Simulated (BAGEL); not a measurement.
# [CF2]+ (SMILES F[C+]F): ROHF/6-31G(d) (density fitting with cc-pvqz-jkfit, spherical functions)

Aim: the vertical doublet–quartet gap of [CF2]+ at ROHF/6-31G* (density fitting with cc-pvqz-jkfit, spherical functions), from 2 runs. 

The calculation is run with BAGEL 1.2.2.

3 further runs of the same task are left out: 3 set aside as unsound or not needed.

## (1) The molecule

[CF2]+: 3 atoms, total charge +1, spin state doublet. SMILES: `F[C+]F`. The coordinates come from a PBE0-D4/def2-TZVP relaxation.

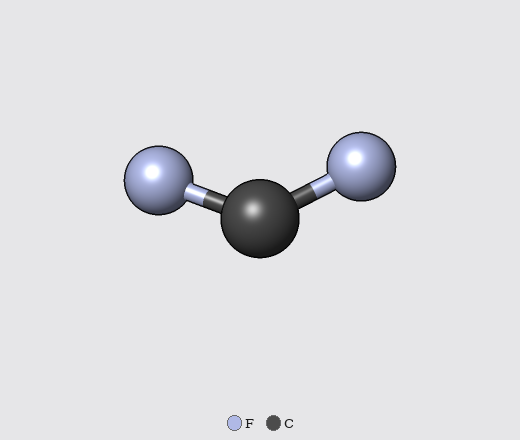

Viewed from a chosen angle; fluorine light blue, carbon dark grey.

## (2) The energy at ROHF/6-31G(d) (density fitting with cc-pvqz-jkfit, spherical functions)

The input, input.json:

```json
{ "bagel": [

{
  "title": "molecule",
  "basis": "6-31gs.json",
  "df_basis": "cc-pvqz-jkfit",
  "angstrom": true,
  "geometry": [
    { "atom": "F", "xyz": [       0.379110,       0.972980,       0.316190 ] },
    { "atom": "C", "xyz": [       0.275710,      -0.221360,       0.127270 ] },
    { "atom": "F", "xyz": [      -0.654830,      -0.751620,      -0.443470 ] }
  ]
},

{ "title": "rohf", "charge": 1, "nopen": 1 },

{ "title": "print", "file": "orbitals.molden", "orbitals": true }

]}
```

The basis set 6-31G* is read from a file made from the Basis Set Exchange's data (not shown).

Command:

```console
$ BAGEL_NUM_THREADS=1 BAGEL input.json > input.out
```

The program printed:

```text
* using 1 threads per process

  ===============================================================
  ===============================================================

  *** Geometry ***

  { "atom" : "F", "xyz" : [      0.716414,      1.838666,      0.597513 ] },
  { "atom" : "C", "xyz" : [      0.521016,     -0.418310,      0.240505 ] },
  { "atom" : "F", "xyz" : [     -1.237449,     -1.420356,     -0.838037 ] },

  Number of auxiliary basis functions:      318

  Since a DF basis is specified, we compute 2- and 3-index integrals:
    o Being stored without compression. Storage requirement is 0.004 GB

  Number of basis functions:       42
  Number of electrons      :       24

    * METHOD: MOLECULE                             0.08

  *** Open-shell HF ***

  === Nuclear Repulsion ===
    67.0332566934

      * DIIS with orbital gradients will be used.

  === ROHF iteration (6-31gs.json) ===
      0       -236.10951162          0.07535454           0.02
      1       -236.21699309          0.04984452           0.02
      2       -236.25311045          0.03235478           0.02
      3       -236.28016969          0.00229462           0.02
      4       -236.28085034          0.00092171           0.02
      5       -236.28108104          0.00022769           0.02
      6       -236.28115138          0.00004751           0.02
      7       -236.28116759          0.00001206           0.02
      8       -236.28116878          0.00000385           0.02
      9       -236.28116898          0.00000091           0.02
     10       -236.28116902          0.00000025           0.02
     11       -236.28116904          0.00000009           0.02
     12       -236.28116904          0.00000003           0.02
     13       -236.28116904          0.00000001           0.02
     14       -236.28116904          0.00000001           0.02
    * SCF iteration converged.

    * S^2 (ROHF) is 0.7500

    * Permanent dipole moment:
           (   -0.449883,     0.361200,    -0.207672) a.u.

    * METHOD: ROHF                                 0.37

    * METHOD: PRINT                                0.01

  ===============================================================
```

It took 0.95 s on 1 thread of AMD EPYC 7R43 (Zen 3), shared host; peak memory 0.081 GiB.

## (3) The quartet, same level

The input, calc.json:

```json
{ "bagel": [

{
  "title": "molecule",
  "basis": "6-31gs.json",
  "df_basis": "cc-pvqz-jkfit",
  "angstrom": true,
  "geometry": [
    { "atom": "F", "xyz": [       0.379110,       0.972980,       0.316190 ] },
    { "atom": "C", "xyz": [       0.275710,      -0.221360,       0.127270 ] },
    { "atom": "F", "xyz": [      -0.654830,      -0.751620,      -0.443470 ] }
  ]
},

{ "title": "rohf", "charge": 1, "nopen": 3 },

{ "title": "print", "file": "orbitals.molden", "orbitals": true }

]}
```

The basis set 6-31G* is read from a file made from the Basis Set Exchange's data (not shown).

Command:

```console
$ BAGEL_NUM_THREADS=1 BAGEL calc.json > calc.out
```

The program printed:

```text
* using 1 threads per process

  ===============================================================
  ===============================================================

  *** Geometry ***

  { "atom" : "F", "xyz" : [      0.716414,      1.838666,      0.597513 ] },
  { "atom" : "C", "xyz" : [      0.521016,     -0.418310,      0.240505 ] },
  { "atom" : "F", "xyz" : [     -1.237449,     -1.420356,     -0.838037 ] },

  Number of auxiliary basis functions:      318

  Since a DF basis is specified, we compute 2- and 3-index integrals:
    o Being stored without compression. Storage requirement is 0.004 GB

  Number of basis functions:       42
  Number of electrons      :       24

    * METHOD: MOLECULE                             0.08

  *** Open-shell HF ***

  === Nuclear Repulsion ===
    67.0332566934

      * DIIS with orbital gradients will be used.

  === ROHF iteration (6-31gs.json) ===
      0       -235.87199674          0.04301782           0.02
      1       -235.95194605          0.01551943           0.02
      2       -235.96097405          0.00607730           0.02
      3       -235.96345887          0.00210389           0.02
      4       -235.96378371          0.00037822           0.02
      5       -235.96387054          0.00010696           0.02
      6       -235.96387422          0.00005274           0.02
      7       -235.96387664          0.00003762           0.02
      8       -235.96387734          0.00001121           0.02
      9       -235.96387827          0.00000564           0.02
     10       -235.96387821          0.00000792           0.02
     11       -235.96387813          0.00000798           0.02
     12       -235.96387811          0.00000691           0.02
     13       -235.96387816          0.00000245           0.02
     14       -235.96387811          0.00000125           0.02
     15       -235.96387812          0.00000089           0.02
     16       -235.96387810          0.00000027           0.02
     17       -235.96387810          0.00000008           0.02
     18       -235.96387811          0.00000007           0.02
     19       -235.96387810          0.00000005           0.02
     20       -235.96387810          0.00000003           0.02
     21       -235.96387810          0.00000002           0.02
     22       -235.96387810          0.00000002           0.02
     23       -235.96387810          0.00000001           0.02
     24       -235.96387810          0.00000001           0.02
     25       -235.96387810          0.00000000           0.02
    * SCF iteration converged.

    * S^2 (ROHF) is 3.7500

    * Permanent dipole moment:
           (   -0.086606,     0.069546,    -0.039977) a.u.

    * METHOD: ROHF                                 0.59

    * METHOD: PRINT                                0.01

  ===============================================================
```

Run time: 1.2 s. Hardware: 1 thread of AMD EPYC 7R43 (Zen 3), shared host; peak memory 0.15 GiB.

## (4) Results

Level: ROHF/6-31G* (density fitting with cc-pvqz-jkfit, spherical functions).

| quantity | value |
| --- | --- |
| doublet: total energy | -236.28117 Eh |
| doublet: ⟨S²⟩ | 0.750 |
| quartet: total energy | -235.96388 Eh |
| quartet: ⟨S²⟩ | 3.750 |
| vertical energy of the quartet above the doublet | 8.634 eV |

**Reading.** At this shape the quartet lies 8.63 eV (833 kJ/mol) above the doublet.
